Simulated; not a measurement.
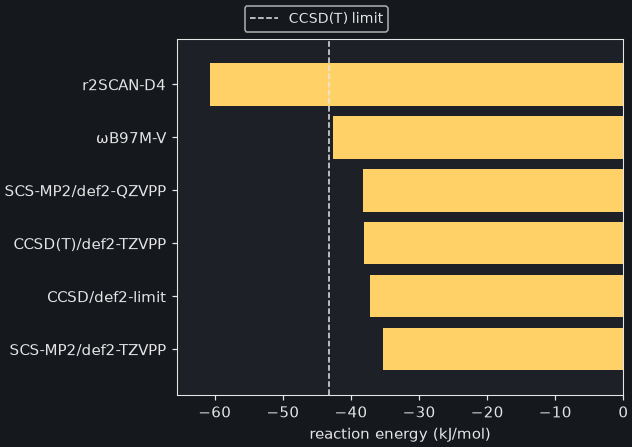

Electronic reaction energy of Si₂NH₆F (F[SiH2]N[SiH3]) + Cl ([Cl]) [doublet] → Si₂NH₅F (F[SiH2]N[SiH2]) [doublet] + HCl (Cl) (SMILES in brackets) at several levels (functionals in def2-TZVPP unless a basis is named), isolated molecules at PBE0-D4 triple-zeta geometries, minima by their frequencies, no zero-point or thermal terms. The line is frozen-core CCSD(T) at the basis limit (MP2 extrapolated from triple and quadruple zeta, plus CCSD(T) less MP2 in a smaller set). The distance of SCS-MP2/def2-QZVPP, CCSD(T)/def2-TZVPP and SCS-MP2/def2-TZVPP to the limit includes basis error. The limit lies 5.1 kJ/mol from CCSD(T)/def2-TZVPP, so the line itself is uncertain by a part of that.

What range do the values span, the line included?

From −60.7 kJ/mol (r2SCAN-D4) to −35.4 kJ/mol (SCS-MP2/def2-TZVPP).

Which level comes closest to the line (CCSD(T) limit), and which misses most?

Closest ωB97M-V (−42.7 kJ/mol), against −43.2 kJ/mol; farthest r2SCAN-D4 (−60.7 kJ/mol).

Caveats: one conformer of each flexible molecule.
